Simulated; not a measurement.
# HfZrGe4: one candidate of a structure search, part 3 of 3

Where does this trial cell of HfZrGe4 go when cell and atoms are let free?

DFT PBE, scalar-relativistic, plane waves, PAW. The steps go on from the part before.

### 5 Full relaxation

The end of the coarse run is made exact in the group found at a tolerance of 0.06 Å and reduced to its primitive cell.

input.yaml reads:

```yaml
crystal:
  lattice:
    - [0.0, 3.8383600262, 3.8383600262]
    - [3.8383600262, 0.0, 3.8383600262]
    - [3.8383600262, 3.8383600262, 0.0]
  atoms:
    - { symbol: Zr, position: [0.0, 0.0, 0.0] }
    - { symbol: Hf, position: [0.25, 0.25, 0.25] }
    - { symbol: Ge, position: [0.624511862, 0.126464414, 0.624511862] }
    - { symbol: Ge, position: [0.624511862, 0.624511862, 0.624511862] }
    - { symbol: Ge, position: [0.126464414, 0.624511862, 0.624511862] }
    - { symbol: Ge, position: [0.624511862, 0.624511862, 0.126464414] }
basis:
  ecutwfc: 420
kpoints:
  mp_grid: { grid: [8, 8, 8] }
hamiltonian:
  xc: pbe
scf:
  occupations: { method: gaussian, width: 0.1 }
output:
  forces: true
  stress: true
  eigenvalues: true
  write_density: true
  write_potential: true
  elf: true
  volumetric_format: npy
relax:
  adjacent_minimum: "off"
  f_tol: 0.01
  max_steps: 80
  cell: { stress_tol: 0.05 }
```

Run with:

```sh
> dft run input.yaml --threads 1 --pin off --max-ram 2560MiB --backend cpu --events-out ev --progress --plain --runs-dir out
```

What it wrote:

```text
Warning: RAYON_NUM_THREADS=1 ignored (pool sized by the plan → 1); use --threads N
[... 10 set-up lines as earlier in the session ...]
Crystal: 6 atoms, lattice volume = 113.101 Å³
Basis set: ecut = 420 eV, 2229 PW (Γ), exchange–correlation on 80×80×80 points (8 copies of the dense FFT grid, shifted against one another)
Bands: 57, of which v1, the nominal top of the filled ones, is band 47 counted from 1 (46 counted from 0)
[... 1 set-up line as earlier in the session ...]
Space group: F-43m (ITA 216), of the structure as read, at distance tolerance 4.8e-5 Å
k-points: 29 of 512 (time reversal used)
[... 10 set-up lines as earlier in the session ...]
SCF iter   1: F=—  HF=-37084.770732 eV  |F-HF|=—  |Δ(HF+E_count)|=         —  Δρ=3.82e-3  dr2=4.03e-2  ethr=1.77e-3  ⟨swp⟩=5.7  Hψ=5155  notcnv=0
preconditioner: auto → Kerker (q_TF=auto, 2.645 Å⁻¹)  [metal: Δε(μ)=0.034 eV  Ē_g=20.414 eV  σ=0.100 eV  W_gap=0.18  n_scr=26 (ndim 8)  ℏωp=33.1 eV  f_vac=0.000  D(μ)=6.41/eV (n_scr^D=58)]
SCF iter   2: F=—  HF=-37084.766031 eV  |F-HF|=—  |Δ(HF+E_count)|=   4.70e-3  Δρ=1.99e-3  dr2=9.05e-3  ethr=4.29e-5  ⟨swp⟩=1.1  Hψ=1917  notcnv=0
SCF iter   3: F=—  HF=-37084.764929 eV  |F-HF|=—  |Δ(HF+E_count)|=   1.10e-3  Δρ=6.44e-4  dr2=5.39e-4  ethr=9.63e-6  ⟨swp⟩=2.0  Hψ=2106  notcnv=0
SCF iter   4: F=—  HF=-37084.764508 eV  |F-HF|=—  |Δ(HF+E_count)|=   4.21e-4  Δρ=3.60e-4  dr2=1.75e-4  ethr=5.74e-7  ⟨swp⟩=2.0  Hψ=2930  notcnv=0
SCF iter   5: F=—  HF=-37084.764482 eV  |F-HF|=—  |Δ(HF+E_count)|=   2.62e-5  Δρ=9.89e-5  dr2=1.05e-5  ethr=1.87e-7  ⟨swp⟩=2.0  Hψ=2777  notcnv=0
SCF iter   6: F=—  HF=-37084.764460 eV  |F-HF|=—  |Δ(HF+E_count)|=   2.13e-5  Δρ=3.16e-5  dr2=1.31e-6  ethr=1.11e-8  ⟨swp⟩=2.0  Hψ=2899  notcnv=0
SCF iter   7: F=—  HF=-37084.764460 eV  |F-HF|=—  |Δ(HF+E_count)|=   4.29e-7  Δρ=1.54e-5  dr2=2.16e-7  ethr=1.39e-9  ⟨swp⟩=2.0  Hψ=2930  notcnv=0
SCF iter   8: F=-37084.764460 eV  HF=-37084.764460 eV  |F-HF|=6.45e-9  |Δ(HF+E_count)|=   1.96e-9  Δρ=2.49e-6  dr2=8.08e-9  ethr=1.06e-10  ⟨swp⟩=11.9  Hψ=10113  notcnv=0
SCF 1 converged in 8 iterations: F = -37084.764460 eV  dr2 = 8.08e-9
relax step   1: F+E_penalty+E_count = -37084.76445994 eV  Δ(F+E_penalty+E_count) = +0.000e0 eV  max|allowed force component| = 3.468e-2 eV/Å  Δτ_max = 0.0000 Å  P = -0.148 GPa  Ω = 113.101 Å³  (8 SCF iters, dr2 threshold 1.00e-7 eV, accepted)
Crystal: 6 atoms, lattice volume = 112.810 Å³
[... 2 set-up lines as earlier in the session ...]
iter 1 solved again at ethr=3.43e-7 eV; its pass at ethr=3.10e-3 eV (dr2=3.22e-4 eV) is discarded
SCF iter   1: F=—  HF=-37084.765135 eV  |F-HF|=—  |Δ(HF+E_count)|=         —  Δρ=3.58e-4  dr2=3.05e-4  ethr=3.43e-7  ⟨swp⟩=2.0  Hψ=6724  notcnv=0
preconditioner: auto → Kerker (q_TF=auto, 2.647 Å⁻¹)  [metal: Δε(μ)=0.032 eV  Ē_g=20.398 eV  σ=0.100 eV  W_gap=0.18  n_scr=26 (ndim 8)  ℏωp=33.2 eV  f_vac=0.000  D(μ)=6.19/eV (n_scr^D=58)]
SCF iter   2: F=—  HF=-37084.765106 eV  |F-HF|=—  |Δ(HF+E_count)|=   2.89e-5  Δρ=2.16e-4  dr2=1.09e-4  ethr=3.25e-7  ⟨swp⟩=1.1  Hψ=1658  notcnv=0
SCF iter   3: F=—  HF=-37084.765087 eV  |F-HF|=—  |Δ(HF+E_count)|=   1.98e-5  Δρ=4.86e-5  dr2=3.31e-6  ethr=1.16e-7  ⟨swp⟩=2.8  Hψ=2661  notcnv=0
SCF iter   4: F=—  HF=-37084.765066 eV  |F-HF|=—  |Δ(HF+E_count)|=   2.01e-5  Δρ=2.07e-5  dr2=7.09e-7  ethr=3.52e-9  ⟨swp⟩=2.0  Hψ=3017  notcnv=0
SCF iter   5: F=—  HF=-37084.765066 eV  |F-HF|=—  |Δ(HF+E_count)|=   1.92e-8  Δρ=6.69e-6  dr2=7.85e-8  ethr=7.54e-10  ⟨swp⟩=2.3  Hψ=2564  notcnv=0
SCF iter   6: F=-37084.765066 eV  HF=-37084.765066 eV  |F-HF|=6.73e-9  |Δ(HF+E_count)|=   7.78e-8  Δρ=3.61e-6  dr2=1.14e-8  ethr=8.00e-11  ⟨swp⟩=8.0  Hψ=9480  notcnv=0
SCF 2 converged in 6 iterations: F = -37084.765066 eV  dr2 = 1.14e-8
relax step   2: F+E_penalty+E_count = -37084.76506631 eV  Δ(F+E_penalty+E_count) = -6.064e-4 eV  max|allowed force component| = 2.453e-3 eV/Å  Δτ_max = 0.0037 Å  P = +0.068 GPa  Ω = 112.810 Å³  energy of the carried Pulay correction = +6.092e-5 eV  (6 SCF iters, dr2 threshold 7.52e-8 eV, accepted)
Crystal: 6 atoms, lattice volume = 112.908 Å³
iter 1 solved again at ethr=3.45e-8 eV; its pass at ethr=3.10e-3 eV (dr2=3.25e-5 eV) is discarded
SCF iter   1: F=—  HF=-37084.765095 eV  |F-HF|=—  |Δ(HF+E_count)|=         —  Δρ=9.03e-5  dr2=3.04e-5  ethr=3.45e-8  ⟨swp⟩=2.0  Hψ=6384  notcnv=0
preconditioner: auto → Kerker (q_TF=auto, 2.646 Å⁻¹)  [metal: Δε(μ)=0.031 eV  Ē_g=20.400 eV  σ=0.100 eV  W_gap=0.17  n_scr=26 (ndim 8)  ℏωp=33.2 eV  f_vac=0.000  D(μ)=6.22/eV (n_scr^D=58)]
SCF iter   2: F=—  HF=-37084.765084 eV  |F-HF|=—  |Δ(HF+E_count)|=   1.12e-5  Δρ=5.37e-5  dr2=1.07e-5  ethr=3.24e-8  ⟨swp⟩=1.2  Hψ=1663  notcnv=0
SCF iter   3: F=—  HF=-37084.765066 eV  |F-HF|=—  |Δ(HF+E_count)|=   1.73e-5  Δρ=1.39e-5  dr2=2.81e-7  ethr=1.13e-8  ⟨swp⟩=2.3  Hψ=2115  notcnv=0
SCF iter   4: F=—  HF=-37084.765066 eV  |F-HF|=—  |Δ(HF+E_count)|=   2.20e-7  Δρ=5.34e-6  dr2=2.09e-8  ethr=2.99e-10  ⟨swp⟩=2.0  Hψ=3025  notcnv=0
iter 5 did not close the SCF: its close was put off for the readings that it lacked (scf_convergence_deferred on its scf_iter line)
SCF iter   5: F=-37084.765066 eV  HF=-37084.765066 eV  |F-HF|=6.19e-9  |Δ(HF+E_count)|=   4.84e-9  Δρ=1.62e-6  dr2=3.15e-9  ethr=2.22e-11  ⟨swp⟩=2.0  Hψ=3011  notcnv=0
SCF iter   6: F=-37084.765066 eV  HF=-37084.765066 eV  |F-HF|=6.55e-10  |Δ(HF+E_count)|=   2.12e-9  Δρ=7.92e-7  dr2=8.07e-10  ethr=3.35e-12  ⟨swp⟩=4.4  Hψ=8925  notcnv=0
SCF 3 converged in 6 iterations: F = -37084.765066 eV  dr2 = 8.07e-10
relax step   3: F+E_penalty+E_count = -37084.76506621 eV  Δ(F+E_penalty+E_count) = +9.592e-8 eV  max|allowed force component| = 5.361e-4 eV/Å  Δτ_max = 0.0003 Å  P = -0.008 GPa  Ω = 112.908 Å³  energy of the carried Pulay correction = +4.028e-5 eV  (6 SCF iters, dr2 threshold 1.15e-8 eV, accepted)
[... 1 set-up line as earlier in the session ...]
iter 1 solved again at ethr=2.33e-8 eV; its pass at ethr=3.10e-3 eV (dr2=2.19e-5 eV) is discarded
SCF iter   1: F=—  HF=-37084.765043 eV  |F-HF|=—  |Δ(HF+E_count)|=         —  Δρ=1.72e-6  dr2=1.01e-9  ethr=2.33e-8  ⟨swp⟩=3.3  Hψ=9754  notcnv=0
eigensolver tolerance schedule: the retry pair's looser diagonalisation over-reported the residual by 21661.29 of it (diagonalisation noise at 0.19 of the residual, at the tolerance the schedule requests for it); recorded, not acted on — ethr = c·dr2/N_el stays at c = 1.0e-1
preconditioner: auto → Kerker (q_TF=auto, 2.646 Å⁻¹)  [metal: Δε(μ)=0.031 eV  Ē_g=20.399 eV  σ=0.100 eV  W_gap=0.17  n_scr=26 (ndim 8)  ℏωp=33.2 eV  f_vac=0.000  D(μ)=6.22/eV (n_scr^D=58)]
SCF iter   2: F=—  HF=-37084.765027 eV  |F-HF|=—  |Δ(HF+E_count)|=   1.69e-5  Δρ=1.26e-6  dr2=7.93e-10  ethr=1.07e-12  ⟨swp⟩=3.0  Hψ=4355  notcnv=0
SCF iter   3: F=—  HF=-37084.765027 eV  |F-HF|=—  |Δ(HF+E_count)|=  1.53e-10  Δρ=6.80e-7  dr2=2.35e-10  ethr=1.00e-12  ⟨swp⟩=2.0  Hψ=1975  notcnv=0
iter 4 did not close the SCF: its close was put off for the readings that it lacked (scf_convergence_deferred on its scf_iter line)
SCF iter   4: F=-37084.765027 eV  HF=-37084.765027 eV  |F-HF|=2.91e-11  |Δ(HF+E_count)|=  3.64e-11  Δρ=1.47e-7  dr2=2.53e-11  ethr=1.00e-12  ⟨swp⟩=2.0  Hψ=1682  notcnv=0
iter 5 did not close the SCF: its close was put off for the readings that it lacked (scf_convergence_deferred on its scf_iter line)
SCF iter   5: F=-37084.765027 eV  HF=-37084.765027 eV  |F-HF|=1.46e-11  |Δ(HF+E_count)|=    0.00e0  Δρ=5.73e-8  dr2=3.16e-12  ethr=1.00e-12  ⟨swp⟩=1.0  Hψ=1653  notcnv=0
iter 6 did not close the SCF: its close was put off for the readings that it lacked (scf_convergence_deferred on its scf_iter line)
SCF iter   6: F=-37084.765027 eV  HF=-37084.765027 eV  |F-HF|=7.28e-12  |Δ(HF+E_count)|=  7.28e-12  Δρ=3.33e-8  dr2=1.18e-12  ethr=1.00e-12  ⟨swp⟩=1.0  Hψ=1653  notcnv=0
iter 7 did not close the SCF: its close was put off for the readings that it lacked (scf_convergence_deferred on its scf_iter line)
SCF iter   7: F=-37084.765027 eV  HF=-37084.765027 eV  |F-HF|=0.00e0  |Δ(HF+E_count)|=  7.28e-12  Δρ=1.28e-8  dr2=1.64e-13  ethr=1.00e-12  ⟨swp⟩=1.0  Hψ=1653  notcnv=0
SCF iter   8: F=-37084.765027 eV  HF=-37084.765027 eV  |F-HF|=0.00e0  |Δ(HF+E_count)|=    0.00e0  Δρ=6.24e-9  dr2=4.68e-14  ethr=1.00e-12  ⟨swp⟩=3.0  Hψ=5235  notcnv=0
SCF 4 converged in 8 iterations: F = -37084.765027 eV  dr2 = 4.68e-14
relax step   4: F+E_penalty+E_count = -37084.76502659 eV  Δ(F+E_penalty+E_count) = +3.962e-5 eV  max|allowed force component| = 5.351e-4 eV/Å  Δτ_max = 0.0000 Å  P = -0.008 GPa  Ω = 112.908 Å³  stress off target by 8.08e-3 GPa  SCF on the basis re-selected at this cell (its energy is not comparable with the rows above)  (8 SCF iters)
basis re-selected at this cell: Δ(F+E_penalty+E_count) = +3.962e-5 eV, ΔP = -0.000 GPa vs the last step (what re-selecting the basis moved, of the pressure what is left beyond the Pulay correction that the steps carried, after the strain that the cell walked since its last selection, with what the two solves' SCF thresholds leave and, on support functions, any second-order correction that the steps lacked; it is no measure of the basis error at this ecutwfc). This SCF's stress stands 8.08e-3 GPa from its target on what of the cell is left free (relax.cell.stress_tol is 5.00e-2 GPa) and its largest allowed force component is 5.35e-4 eV/Å (relax.f_tol is 1.00e-2 eV/Å): within both
SCF converged after 8 iterations
Free energy (F): -37084.765027 eV
Harris-Foulkes:  -37084.765027 eV  (|F-HF|=0.00e0)
Internal energy: -37084.733946 eV  (E = F + TS)
E sigma→0 (E₀):  -37084.749486 eV
Entropy (-TS):   -0.031080 eV (-5.180 meV/atom)
Fermi energy:    14.872518 eV
--- Per-component energies (eV) ---
  E_band       = -467.140413
  E_kinetic    = 1200.319748
  E_local      = -14607.933542  (includes V_loc(G=0)·N_el)
  E_nonlocal   = 503.585896
  E_hartree    = 6523.515675
  E_xc         = -765.452458
  E_vxc        = -717.509544  (∫ρ·V_xc dr)
  E_paw        = -17952.551236  (= ΣΔE_a)
  E_vpaw       = 107.364431  (= ΣTr[D̂ρ^β])
  E_aug_tail   = 0.001234  (compensation charges beyond the density's cutoff)
  E_ewald      = -11986.219265
  E_smearing   = -0.031080  (= −TS)
  E_closure    = -0.000000  (closes the sum)
  Σ components = -37084.765027   (vs F -37084.765027, Δ=0.00e0)
--- Forces (eV/Å), atoms counted from 1 ---
  atom   1  Zr    -0.00000000    -0.00000000    -0.00000000
  atom   2  Hf     0.00000000     0.00000000     0.00000000
  atom   3  Ge     0.00053512    -0.00053512     0.00053512
  atom   4  Ge    -0.00053512    -0.00053512    -0.00053512
  atom   5  Ge    -0.00053512     0.00053512     0.00053512
  atom   6  Ge     0.00053512     0.00053512    -0.00053512
  max |Σ_I F_I| component: 9.37e-17 eV/Å
--- Stress (GPa, compression-positive) ---
       -0.008081       0.000000       0.000000
        0.000000      -0.008081      -0.000000
        0.000000      -0.000000      -0.008081
  P = ⅓ Tr σ = -0.0081 GPa (-0.081 kbar)
--- Band table (eV; the first three rows and the last of 29) ---
  k-point 0: bands = ["-47.8995", "-34.4925", "-16.5266", "-16.5266", "-16.5266", "-12.5290", "-12.5290", "-12.5290", "-10.1884", "-10.1013", "-10.1013", "-10.1013", "-10.0856", "-10.0856", "-9.9502", "-9.9502", "-9.9502", "-9.9256", "-9.9256", "-9.9256", "-9.9050", "-9.9050", "-9.9050", "-9.8958", "-9.8958", "-9.8339", "-9.8339", "-9.8339", "1.6008", "2.1050", "2.1050", "2.1050", "2.1183", "2.1183", "2.1183", "2.1361", "8.1299", "8.1299", "8.1299", "8.2590", "10.2249", "10.2249", "10.2249", "10.9544", "10.9544", "13.7064", "15.4110", "15.4110", "15.4110", "17.3282", "17.3282", "18.3586", "18.3586", "18.3586", "18.9329", "18.9329", "18.9329"]
  k-point 1: bands = ["-47.8995", "-34.4925", "-16.5268", "-16.5267", "-16.5267", "-12.5295", "-12.5288", "-12.5288", "-10.1817", "-10.0994", "-10.0970", "-10.0970", "-10.0806", "-10.0806", "-9.9514", "-9.9485", "-9.9485", "-9.9333", "-9.9263", "-9.9263", "-9.9073", "-9.9073", "-9.9050", "-9.8966", "-9.8966", "-9.8415", "-9.8415", "-9.8339", "1.7070", "2.1049", "2.1052", "2.1052", "2.1181", "2.1181", "2.1183", "2.1373", "6.9632", "7.9856", "7.9856", "9.1053", "10.3811", "10.3811", "10.4771", "11.1727", "11.1727", "14.1753", "15.2732", "15.3448", "15.3448", "17.1726", "17.1726", "17.5150", "17.7997", "17.7997", "19.0772", "19.0772", "19.4096"]
  k-point 2: bands = ["-47.8995", "-34.4925", "-16.5272", "-16.5269", "-16.5269", "-12.5307", "-12.5284", "-12.5284", "-10.1651", "-10.0919", "-10.0918", "-10.0918", "-10.0599", "-10.0599", "-9.9599", "-9.9494", "-9.9439", "-9.9439", "-9.9308", "-9.9308", "-9.9141", "-9.9141", "-9.9051", "-9.8977", "-9.8977", "-9.8614", "-9.8614", "-9.8339", "2.0012", "2.1050", "2.1056", "2.1056", "2.1177", "2.1177", "2.1183", "2.1493", "5.8007", "7.7157", "7.7157", "9.1356", "10.6578", "10.6578", "11.6850", "11.7987", "11.7987", "14.4556", "15.1427", "15.1427", "15.4103", "16.5765", "16.5765", "17.1888", "17.4236", "17.4236", "18.9397", "18.9397", "19.3579"]
  k-point 28: bands = ["-47.8995", "-34.4925", "-16.5291", "-16.5284", "-16.5258", "-12.5320", "-12.5284", "-12.5271", "-10.0852", "-10.0827", "-10.0726", "-10.0723", "-10.0076", "-10.0064", "-9.9936", "-9.9908", "-9.9473", "-9.9464", "-9.9407", "-9.9396", "-9.9214", "-9.9213", "-9.9096", "-9.9086", "-9.9028", "-9.9020", "-9.8819", "-9.8818", "2.1051", "2.1054", "2.1061", "2.1169", "2.1173", "2.1174", "2.1311", "3.5808", "3.6502", "6.7148", "6.8011", "10.8543", "11.1906", "11.3375", "11.4202", "13.7254", "13.7401", "14.6341", "14.6564", "14.7113", "14.7704", "15.7638", "15.8503", "17.4114", "17.5271", "17.5379", "17.5813", "18.3006", "18.5691"]
--- Relaxed structure (3 steps of the walk, 3 accepted, 1 SCFs on fresh bases) ---
  F+E_penalty+E_count = -37084.76502659 eV   max|allowed force component| = 5.351e-4 eV/Å   (the final SCF, on the basis selected at the relaxed cell)
  cell:  # Å, volume = 112.9084 Å³
    - [-6.114446439474708e-34, 3.836178498030437, 3.836178498030437]
    - [3.836178498030437, -1.3884888789640481e-33, 3.836178498030437]
    - [3.836178498030437, 3.836178498030437, -1.5923037602798717e-33]
  atoms:
    - { symbol: Zr, position: [-1.0003966975502665e-20, -2.4127214470330428e-20, 4.531208571257145e-20] }
    - { symbol: Hf, position: [0.24999999999999997, 0.24999999999999997, 0.24999999999999997] }
    - { symbol: Ge, position: [0.6248111111434467, 0.12556666656965976, 0.6248111111434467] }
    - { symbol: Ge, position: [0.6248111111434467, 0.6248111111434467, 0.6248111111434467] }
    - { symbol: Ge, position: [0.12556666656965976, 0.6248111111434467, 0.6248111111434467] }
    - { symbol: Ge, position: [0.6248111111434467, 0.6248111111434467, 0.12556666656965976] }
```

Run time: 2.2 min. Hardware: 1 thread of Intel Xeon at 2.50GHz (Skylake/Cascade Lake), shared host; peak memory 0.52 GiB.

The steps of the relaxation:

```csv
step,E - E(step 1) (eV/cell),largest force component (eV/Å),pressure (GPa),volume (Å³)
1,0.0000,0.0347,-0.15,113.10
2,-0.0006,0.0025,0.07,112.81
3,-0.0006,0.0005,-0.01,112.91
4,-0.0006,0.0005,-0.01,112.91
```

Step 1 is the start. Step 4 repeats the geometry before it on a plane-wave basis chosen anew for that cell, so its energy need not be comparable with the rows above.

Lengths and angles in the start's conventional setting:

|  | before | after | change |
| --- | --- | --- | --- |
| a (Å) | 7.677 | 7.672 | -0.1 % |
| b (Å) | 7.677 | 7.672 | -0.1 % |
| c (Å) | 7.677 | 7.672 | -0.1 % |
| volume (Å³/atom) | 18.85 | 18.82 | -0.2 % |
| shortest distance (Å) | 2.704 | 2.708 | +0.2 % |
| space group (0.01 Å) | F-43m | F-43m | same |

Forces and stress were held to the start's 24 operations: a distortion of lower symmetry was not tested.

Axes a, b and c in the maps are those of this run's conventional cell (a, b, c = 7.672, 7.672, 7.672 Å).

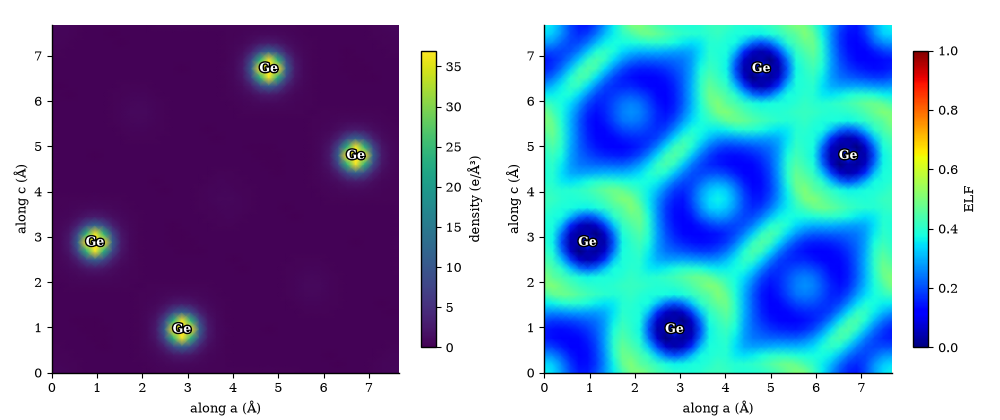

Density (left) and ELF (right) in a lattice plane of the grid's cell (edges 7.67 and 7.67 Å, at 0.125 of the third edge), which holds Ge. Only atoms in the plane are labelled; the density scale stops at 36.98 e/Å³. Both are smooth fields of the valence electrons: close to the nuclei they are not physical.

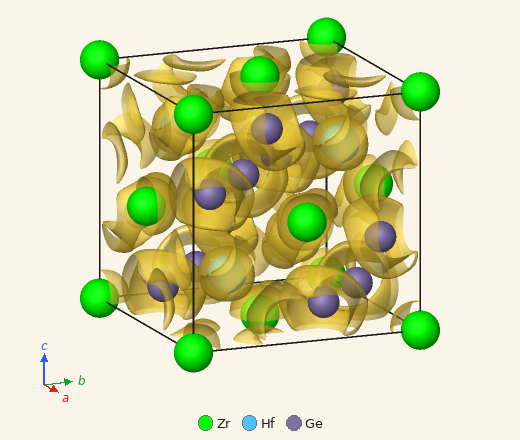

Surface of ELF = 0.45, drawn in one cell.

The highest ELF values outside the cores: 0.51 on the Ge–Zr line, 1.2 Å from Ge; 0.51 on the Ge–Hf line, 1.2 Å from Ge.

### 6 Changed: xc r2scan, hubbard.sites [{species: Zr, l: d, u_eff: 1.0}], hubbard.double_counting amf, mixing.algorithm anderson, mixing.beta 0.2, mixing.ndim 4

input.yaml reads:

```yaml
crystal:
  lattice:
    - [0.0, 3.836178498, 3.836178498]
    - [3.836178498, 0.0, 3.836178498]
    - [3.836178498, 3.836178498, 0.0]
  atoms:
    - { symbol: Zr, position: [0.0, 0.0, 0.0] }
    - { symbol: Hf, position: [0.25, 0.25, 0.25] }
    - { symbol: Ge, position: [0.6248111111, 0.1255666666, 0.6248111111] }
    - { symbol: Ge, position: [0.6248111111, 0.6248111111, 0.6248111111] }
    - { symbol: Ge, position: [0.1255666666, 0.6248111111, 0.6248111111] }
    - { symbol: Ge, position: [0.6248111111, 0.6248111111, 0.1255666666] }
basis:
  ecutwfc: 420
kpoints:
  mp_grid: { grid: [8, 8, 8] }
hamiltonian:
  xc: r2scan
  hubbard: { sites: [{ species: Zr, l: d, u_eff: 1.0 }], double_counting: amf }
scf:
  occupations: { method: gaussian, width: 0.1 }
  mixing: { algorithm: anderson, beta: 0.2, ndim: 4 }
output:
  forces: true
  eigenvalues: true
  stress: true
```

Run with:

```sh
> dft run input.yaml --threads 1 --pin off --max-ram 2560MiB --backend cpu --events-out ev --progress --plain --runs-dir out
```

What it wrote, shortened:

```text
Warning: basis.ecutwfc = 420 eV is below the records' recommended 500 eV, and the density's cutoff is lower with it unless basis.ecutrho_ratio is high enough to keep the records' density cutoff: compare with a run at a higher cutoff
Warning: RAYON_NUM_THREADS=1 ignored (pool sized by the plan → 1); use --threads N
Zr: projections on atomic orbitals take those of the free atom [Ar 3d10] 4s2 4p6 4d2 5s2, of charge +0.00 (hamiltonian.pseudopotentials.projection_atoms); the dataset's partial waves leave at most 4.4e-6 of an orbital's norm unspanned inside its sphere
[...]
  atom   1  Zr    -0.00000000    -0.00000000     0.00000000
  atom   2  Hf    -0.00000000    -0.00000000     0.00000000
  atom   3  Ge     0.01597441    -0.01597441     0.01597441
  atom   4  Ge    -0.01597441    -0.01597441    -0.01597441
  atom   5  Ge    -0.01597441     0.01597441     0.01597441
  atom   6  Ge     0.01597441     0.01597441    -0.01597441
[...]
--- Stress (GPa, compression-positive) ---
       -2.741375      -0.000000       0.000000
        0.000000      -2.741375      -0.000000
        0.000000      -0.000000      -2.741375
  P = ⅓ Tr σ = -2.7414 GPa (-27.414 kbar)
--- Band table (eV; the first three rows and the last of 29) ---
[...]
Occupation matrices written to <dir>
```

Run time: 1.8 min. Hardware: 1 thread of Intel Xeon at 2.50GHz (Skylake/Cascade Lake), shared host; peak memory 0.84 GiB.

```csv
run,ending,energy change,pressure (GPa),gap (eV),force (eV/Å),cycles,time
step 5,converged,-,0.0,0.00,0.00,-,2.2 min
variant,converged,not comparable,-2.7,0.00,0.03,19,1.8 min
```

After a change of functional the difference of the totals has no physical meaning; the pressure goes from 0.0 to -2.7 GPa and the largest force goes from 0.00 to 0.03 eV/Å. The Hubbard U and double counting of the Hubbard term changed too. The cutoff is under what these potentials recommend, as the log warns, so basis error is mixed in.

### 7 Summary of results

This closing draws on all 3 parts. Changes of volume or cell count from the first structure of part 1.

| quantity | value |
| --- | --- |
| symmetry at the end (tolerance 0.05 Å) | space group F-43m (No. 216) |
| conventional cell | a = 7.672 Å, b = 7.672 Å, c = 7.672 Å, α = 90.00°, β = 90.00°, γ = 90.00° |
| volume | 18.82 Å³/atom |
| energy over the elements | +0.06 eV/atom |
| gap on the mesh | none (metal) |

In words: The space group F-43m (No. 216) is kept, and the volume per atom shrinks by 16.9 % from the first guess. The formation energy is positive, so the separate elements lie lower. No finished test with a distortion of lower symmetry is shown, so the end may be a saddle point. The runs treat Hf without spin-orbit coupling. Other magnetic orders were not searched.
